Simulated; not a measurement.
## Band-structure calculation of ZrSe2

ZrSe2 (P-3m1, 6 atoms in the cell), computed with DFT PBE+D3(BJ), scalar-relativistic, plane waves, PAW, no spin polarisation.

The structure was made by a generator, so it may or may not be a known phase. Figures and captions count atoms from 1; the log counts them from 0 in places.

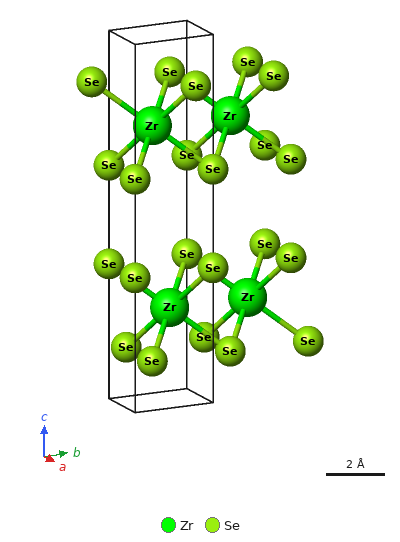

Fig. 1: The input geometry (ball-and-stick view of the cell of the calculation, repeated 1 × 2 × 1, seen slightly off an axis; bonded neighbours outside the cell are drawn too). An atom can appear more than once, as a periodic image. Near neighbours in the periodic cell (some may lie outside the picture): Zr has 6 Se at 2.68 to 2.69 Å; Se has 3 Zr at 2.68 to 2.69 Å.

The input:
```yaml
crystal:
  lattice:
    - [3.7440859871, 2.7e-09, 0.0]
    - [-1.8720429959, 3.2424735775, 0.0]
    - [0.0, 0.0, 12.8442386222]
  atoms:
    - { symbol: Zr, position: [0.6666666667, 0.3333333333, 0.7578237142] }
    - { symbol: Zr, position: [0.3333333333, 0.6666666667, 0.2421762858] }
    - { symbol: Se, position: [0.3333333333, 0.6666666667, 0.8820475255] }
    - { symbol: Se, position: [0.0, 0.0, 0.6339346748] }
    - { symbol: Se, position: [0.6666666667, 0.3333333333, 0.1179524745] }
    - { symbol: Se, position: [0.0, 0.0, 0.3660653252] }
basis:
  ecutwfc: 420
kpoints:
  mp_grid: { grid: [12, 12, 4] }
  band_path:
    path:
      - [[0.0, 0.0, 0.0], [0.5, 0.0, 0.0], [0.33333333, 0.33333333, 0.0], [0.0, 0.0, 0.0], [0.0, 0.0, 0.5], [0.5, 0.0, 0.5], [0.33333333, 0.33333333, 0.5], [0.0, 0.0, 0.5]]
      - [[0.5, 0.0, 0.5], [0.5, 0.0, 0.0]]
      - [[0.33333333, 0.33333333, 0.5], [0.33333333, 0.33333333, 0.0]]
    npoints: 14
hamiltonian:
  xc: pbe
  dispersion: d3bj
scf:
  occupations: { method: gaussian, width: 0.01 }
  n_extra_bands: 15
output:
  forces: true
  stress: true
  eigenvalues: true
  populations: true
  dos: { projected: true, de: 0.02, nscf_kmesh: { grid: [15, 15, 5] } }
  bader: true
  write_density: true
  write_potential: true
  elf: true
  volumetric_format: npy
```

Launch command:
```bash
dft run input.yaml --threads 1 --pin off --max-ram 2560MiB --backend cpu --events-out ev --progress --plain --runs-dir out
```

What the program printed:
```
scf.n_extra_bands = 15 over 44 filled bands (N_el = 88.0): the run solves 59 bands
Engine: dft, x86_64-unknown-linux-gnu
Pseudopotentials: kind: paw
Pseudopotential: Zr, paw, valence charge 12, recommended cutoff 420 eV (normal), Zr.paw
Pseudopotential: Se, paw, valence charge 16, recommended cutoff 420 eV (normal), Se.paw
Functional definition: PBE
  parameter kappa = 0.804
  parameter beta = 0.06672455060314922
  exchange = pbe_x(kappa = kappa, mu = beta*pi^2/3)
  correlation = pbe_c(beta = beta)
Crystal: 6 atoms, lattice volume = 155.930 Å³
Basis set: ecut = 420 eV, 3067 PW (Γ), exchange–correlation on 54×54×180 points (8 copies of the dense FFT grid, shifted against one another)
Bands: 59, of which v1, the nominal top of the filled ones, is band 44 counted from 1 (43 counted from 0)
Symmetry: 12 space group operations
Space group: P-3m1 (ITA 164), of the structure as read, at distance tolerance 5.4e-5 Å
k-points: 69 of 576
Non-local potential: Zr, projectors of the file, l = 0: 3, l = 1: 2, l = 2: 2, l = 3: 2
Non-local potential: Se, projectors of the file, l = 0: 2, l = 1: 2, l = 2: 3, l = 3: 1
PAW form: soft (Blöchl's): semilocal exchange-correlation on the pseudo side does not see the compensation charge
PAW one-centre angular grid: Zr, 590 points (default); XC on 64 Gauss nodes
PAW one-centre angular grid: Se, 590 points (default); XC on 64 Gauss nodes
Initial density: superposition of atomic densities (neutral atoms: chi_scale 0, normalization atom), corrected by the library's trained network
Initial wavefunctions: pseudopotential atomic-orbital guess
Functional: x = pbe(κ = 0.804, μ = 0.2195149727645171), c = pbe(β = 0.06672455060314922)
SCF iter   1: F=—  HF=-30254.273362 eV  |F-HF|=—  |Δ(HF+E_count)|=         —  Δρ=1.32e-3  dr2=5.11e-3  ethr=1.77e-3  ⟨swp⟩=6.0  Hψ=14833  notcnv=0  defer=98
preconditioner: auto → Resta (q_TF=auto, 2.480 Å⁻¹)  ε∞=4.2  [insulator: Δε(μ)=0.096 eV  Ē_g=9.340 eV  σ=0.010 eV  W_gap=1.00  n_scr=52 (ndim 8)  ℏωp=16.8 eV  f_vac=0.096  D(μ)=0.00/eV (n_scr^D=0)  ε∞_Penn≈4.2]
SCF iter   2: F=—  HF=-30254.272781 eV  |F-HF|=—  |Δ(HF+E_count)|=   5.80e-4  Δρ=7.11e-4  dr2=5.55e-4  ethr=5.81e-6  ⟨swp⟩=2.2  Hψ=8133  notcnv=0  defer=615
SCF iter   3: F=—  HF=-30254.273021 eV  |F-HF|=—  |Δ(HF+E_count)|=   2.40e-4  Δρ=3.71e-4  dr2=1.75e-4  ethr=6.31e-7  ⟨swp⟩=2.0  Hψ=4502  notcnv=0  defer=615
SCF iter   4: F=—  HF=-30254.273212 eV  |F-HF|=—  |Δ(HF+E_count)|=   1.91e-4  Δρ=8.41e-5  dr2=4.43e-5  ethr=1.99e-7  ⟨swp⟩=2.0  Hψ=4725  notcnv=0  defer=615
SCF iter   5: F=—  HF=-30254.273205 eV  |F-HF|=—  |Δ(HF+E_count)|=   7.46e-6  Δρ=4.31e-5  dr2=6.05e-6  ethr=5.03e-8  ⟨swp⟩=2.0  Hψ=4279  notcnv=0  defer=615
SCF iter   6: F=—  HF=-30254.273212 eV  |F-HF|=—  |Δ(HF+E_count)|=   7.38e-6  Δρ=1.77e-5  dr2=7.98e-7  ethr=6.88e-9  ⟨swp⟩=2.0  Hψ=4482  notcnv=0  defer=615
SCF iter   7: F=-30254.273214 eV  HF=-30254.273214 eV  |F-HF|=1.51e-7  |Δ(HF+E_count)|=   1.70e-6  Δρ=6.14e-6  dr2=8.03e-8  ethr=1.14e-10  ⟨swp⟩=13.3  Hψ=29476  notcnv=0
SCF 1 converged in 7 iterations: F = -30254.273214 eV  dr2 = 8.03e-8
  greatest PAW one-centre occupation: 1.000 electrons in one spin orbital (limit 2), on the Se atom at site 5 (counted from 0), in its partial waves of l = 2
NSCF: frozen V_eff on 129 k-points
NSCF: frozen V_eff on 119 k-points
SCF converged after 7 iterations
Free energy (F): -30254.273214 eV
Harris-Foulkes:  -30254.273214 eV  (|F-HF|=1.51e-7)
Internal energy: -30254.273214 eV  (E = F + TS)
E sigma→0 (E₀):  -30254.273214 eV
Fermi energy:    8.705828 eV
--- Per-component energies (eV) ---
  E_band       = -1804.876972
  E_kinetic    = 1142.058803
  E_local      = -12082.098052  (includes V_loc(G=0)·N_el)
  E_nonlocal   = -2228.115879
  E_hartree    = 5710.980736
  E_xc         = -743.055484
  E_vxc        = -778.192737  (∫ρ·V_xc dr)
  E_paw        = -13550.483890  (= ΣΔE_a)
  E_vpaw       = 719.503270  (= ΣTr[D̂ρ^β])
  E_aug_tail   = -0.002319  (compensation charges beyond the density's cutoff)
  E_ewald      = -8501.295392
  E_disp       = -2.261736  (pairwise vdW)
  E_smearing   = -0.000000  (= −TS)
  E_closure    = -0.000000  (closes the sum)
  Σ components = -30254.273214   (vs F -30254.273214, Δ=0.00e0)
--- Forces (eV/Å), atoms counted from 1 ---
  atom   1  Zr    -0.00000000    -0.00000000    -0.00265936
  atom   2  Zr     0.00000000     0.00000000     0.00265936
  atom   3  Se    -0.00000000    -0.00000000    -0.00508020
  atom   4  Se     0.00000000     0.00000000    -0.00141633
  atom   5  Se     0.00000000     0.00000000     0.00508020
  atom   6  Se    -0.00000000    -0.00000000     0.00141633
  max |Σ_I F_I| component: 8.82e-18 eV/Å
--- Stress (GPa, compression-positive) ---
       -0.009860      -0.000000      -0.000000
       -0.000000      -0.009860       0.000000
       -0.000000       0.000000       0.019761
  P = ⅓ Tr σ = 0.0000 GPa (0.000 kbar)
--- Band table (eV; the first three rows and the last of 69) ---
  k-point 0: bands = ["-40.8045", "-40.8045", "-38.3223", "-38.3223", "-38.3221", "-38.3221", "-38.3194", "-38.3183", "-38.3107", "-38.3107", "-38.3107", "-38.3107", "-38.2896", "-38.2896", "-38.2896", "-38.2896", "-38.2844", "-38.2843", "-38.2814", "-38.2814", "-38.2812", "-38.2812", "-18.8607", "-18.8604", "-18.7402", "-18.7402", "-18.7402", "-18.7402", "-4.6391", "-4.3863", "-3.8036", "-3.4445", "3.8222", "4.9239", "6.0649", "6.0649", "6.0717", "6.0717", "6.3954", "8.4717", "8.5594", "8.5594", "8.5738", "8.5738", "9.7005", "9.7005", "9.7136", "9.7136", "10.0041", "10.5067", "13.0303", "13.0303", "13.0960", "13.0960", "13.3368", "13.9843", "13.9905", "15.1884", "17.0676"]
  k-point 1: bands = ["-40.8045", "-40.8045", "-38.3223", "-38.3223", "-38.3221", "-38.3221", "-38.3194", "-38.3183", "-38.3107", "-38.3107", "-38.3107", "-38.3107", "-38.2897", "-38.2897", "-38.2896", "-38.2896", "-38.2844", "-38.2843", "-38.2814", "-38.2814", "-38.2812", "-38.2812", "-18.8607", "-18.8605", "-18.7402", "-18.7402", "-18.7402", "-18.7402", "-4.6131", "-4.4361", "-3.7403", "-3.4849", "3.9312", "4.6659", "6.0471", "6.0471", "6.0902", "6.0902", "6.7491", "8.1361", "8.4987", "8.4987", "8.6361", "8.6361", "9.7001", "9.7001", "9.7129", "9.7129", "10.1413", "10.4972", "12.9734", "12.9734", "13.1526", "13.1526", "13.5396", "13.8340", "14.1391", "14.7897", "17.4610"]
  k-point 2: bands = ["-40.8045", "-40.8045", "-38.3223", "-38.3223", "-38.3221", "-38.3221", "-38.3194", "-38.3183", "-38.3107", "-38.3107", "-38.3107", "-38.3107", "-38.2897", "-38.2897", "-38.2896", "-38.2896", "-38.2844", "-38.2843", "-38.2814", "-38.2814", "-38.2812", "-38.2812", "-18.8606", "-18.8605", "-18.7402", "-18.7402", "-18.7402", "-18.7402", "-4.5601", "-4.5100", "-3.6441", "-3.5612", "4.1923", "4.2918", "6.0387", "6.0387", "6.0993", "6.0993", "7.3762", "7.5163", "8.4713", "8.4713", "8.6652", "8.6652", "9.6997", "9.6997", "9.7123", "9.7123", "10.2584", "10.4821", "12.9405", "12.9405", "13.1852", "13.1852", "13.7653", "14.0686", "14.0744", "14.2484", "17.6631"]
  k-point 68: bands = ["-40.7910", "-40.7910", "-38.3224", "-38.3224", "-38.3209", "-38.3209", "-38.3189", "-38.3179", "-38.3102", "-38.3102", "-38.3101", "-38.3101", "-38.2898", "-38.2895", "-38.2880", "-38.2880", "-38.2839", "-38.2839", "-38.2810", "-38.2809", "-38.2809", "-38.2809", "-18.8828", "-18.8828", "-18.8824", "-18.8824", "-18.8031", "-18.8031", "-3.5295", "-3.3959", "-3.3959", "-3.3245", "4.8576", "4.8966", "4.8966", "5.0891", "5.0891", "5.1641", "5.7975", "6.0613", "6.0613", "6.8085", "6.8085", "6.8500", "10.5122", "10.5122", "10.9609", "11.0041", "11.0041", "11.0257", "12.8511", "13.0111", "13.0111", "13.3041", "15.6078", "15.6078", "16.6906", "16.9225", "17.3367"]
--- Löwdin populations: 6 sites ---
  site symbol       q [e]
     0     Zr     11.2913
     1     Zr     11.2913
     2     Se     16.2922
     3     Se     16.2879
     4     Se     16.2922
     5     Se     16.2879
  spilling = 0.002924 (of n_electrons = 88.000000)
--- Bader charges: 6 sites ---
  site symbol  charge [e]  shift [e]
     0     Zr      1.8929     0.0009
     1     Zr      1.8929     0.0009
     2     Se     -0.9469     0.0004
     3     Se     -0.9460     0.0004
     4     Se     -0.9469     0.0004
     5     Se     -0.9460     0.0004
  estimated error of the sums over rays = 7.5e-4 e
```

File bader_charges.tsv:
```
# site	symbol	x_ang	y_ang	z_ang	partial_charge_e	electrons	volume_ang3	relative_density_drop	shared_charge_e	partial_wave_shift_e
# quadrature_error_electrons = 7.5e-4
0	Zr	1.8720	1.0808	9.7337	1.89287	38.10713	13.60	-	1.89287	0.00087
1	Zr	0.0000	2.1616	3.1106	1.89287	38.10713	13.60	-	1.89287	0.00087
2	Se	0.0000	2.1616	11.3292	-0.94687	34.94687	30.95	-	-0.94687	0.00043
3	Se	0.0000	0.0000	8.1424	-0.94599	34.94599	33.30	-	-0.94599	0.00044
4	Se	1.8720	1.0808	1.5150	-0.94687	34.94687	30.95	-	-0.94687	0.00043
5	Se	0.0000	0.0000	4.7018	-0.94599	34.94599	33.30	-	-0.94599	0.00044
```

File populations.tsv:
```
# site	symbol	l	j	q
# orbitals = lowdin
# n_electrons = 88.000000
# spilling = 0.002924
0	Zr	0_4S	-	1.968694
0	Zr	0_5S	-	0.535929
0	Zr	1_4P	-	5.995199
0	Zr	2_4D	-	2.791469
1	Zr	0_4S	-	1.968694
1	Zr	0_5S	-	0.535929
1	Zr	1_4P	-	5.995199
1	Zr	2_4D	-	2.791469
2	Se	0_4S	-	1.812098
2	Se	1_4P	-	4.480288
2	Se	2_3D	-	9.999778
3	Se	0_4S	-	1.809464
3	Se	1_4P	-	4.478671
3	Se	2_3D	-	9.999751
4	Se	0_4S	-	1.812098
4	Se	1_4P	-	4.480288
4	Se	2_3D	-	9.999778
5	Se	0_4S	-	1.809464
5	Se	1_4P	-	4.478671
5	Se	2_3D	-	9.999751
```

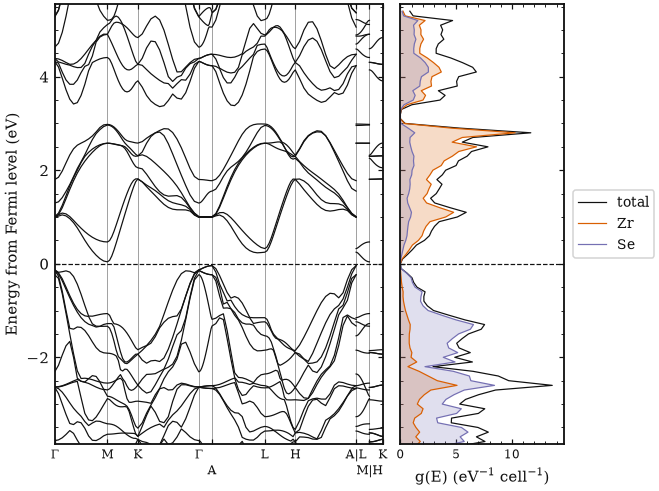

Fig. 2: Band structure along Γ–M–K–Γ–A–L–H–A|L–M|H–K and density of states (projected on Löwdin-orthogonalised atomic shells), with energies from the Fermi level. There is a gap of 0.08 eV on this path, indirect, from A to M.

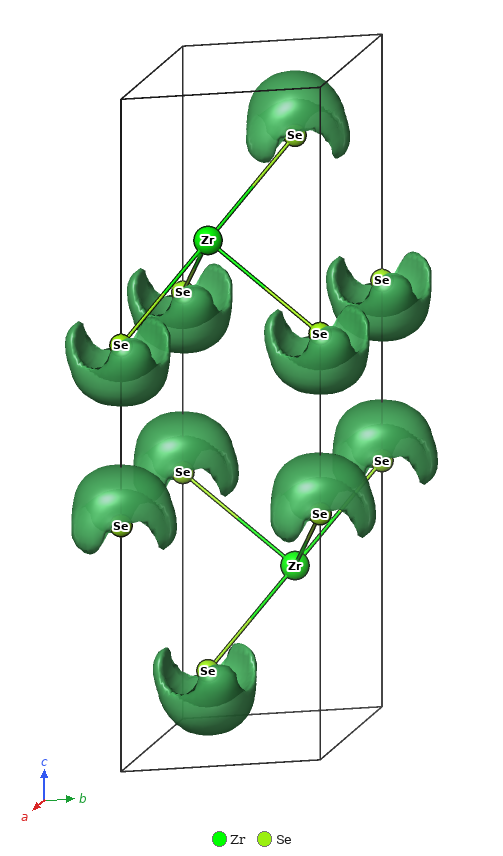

Fig. 3: Isosurface of the ELF at 0.8 (green), seen slightly off an axis. Core shells and regions of very low density are left out. Sticks mark near contacts. The outline is the cell set on symmetry axes. Values along the shortest contacts: Zr–Se (2.68 Å): the ELF is about 0.45 at the midpoint. Core electrons are frozen (PAW), so the fields are smoothed inside the atomic spheres.

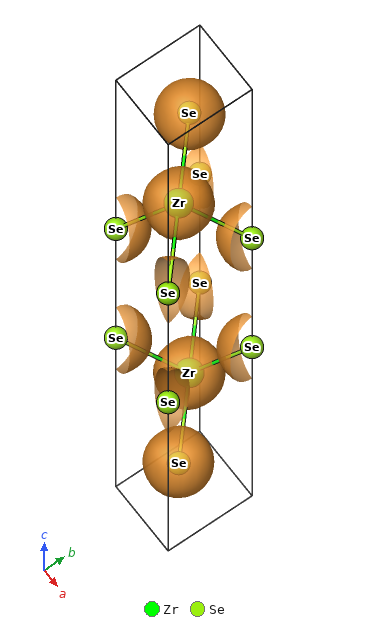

Fig. 4: Isosurface of the valence electron density at 0.6 e/Å³ (orange), seen at an oblique angle. Sticks mark near contacts. The outline is the cell set on symmetry axes. At this value the density breaks into separate islands; it holds about 75 % of the electrons treated as valence (semicore included). It is pinched off along the Zr–Se (2.68 Å) contacts. On the grid the lowest density along these lines, outside the cores, is 0.39 e/Å³ (Zr–Se, 2.68 Å).

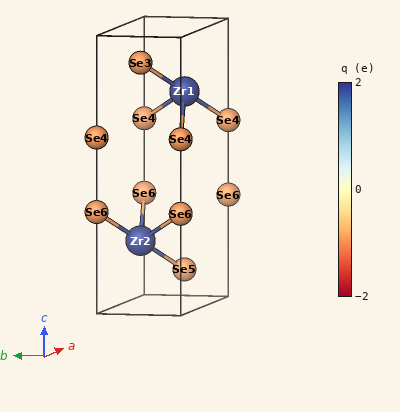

Fig. 5: Bader charges, as the colour of each atom (ball-and-stick view of the cell of the calculation, seen at an oblique angle; atoms are numbered from 1 in the order of the input). By element: Zr +1.89 and Se −0.95 e.

Key numbers:

| quantity | value |
| --- | --- |
| outcome | converged |
| space group (tolerance 0.01 Å) | P-3m1 (164) |
| electrons treated | 88 |
| free energy | −30254.2732 eV |
| Fermi energy | 8.706 eV |
| gap on the k-point mesh | 0.08 eV |
| gap on the band path | 0.08 eV |
| pressure | 0.00 GPa |
| largest force (length of the vector) | 0.005 eV/Å |
| hardware | 1 thread of Intel Xeon @ 2.50GHz (Skylake/Cascade Lake), 189 GiB of memory available, shared host |
| wall time | 5.3 min |
| peak memory | 0.98 GiB |
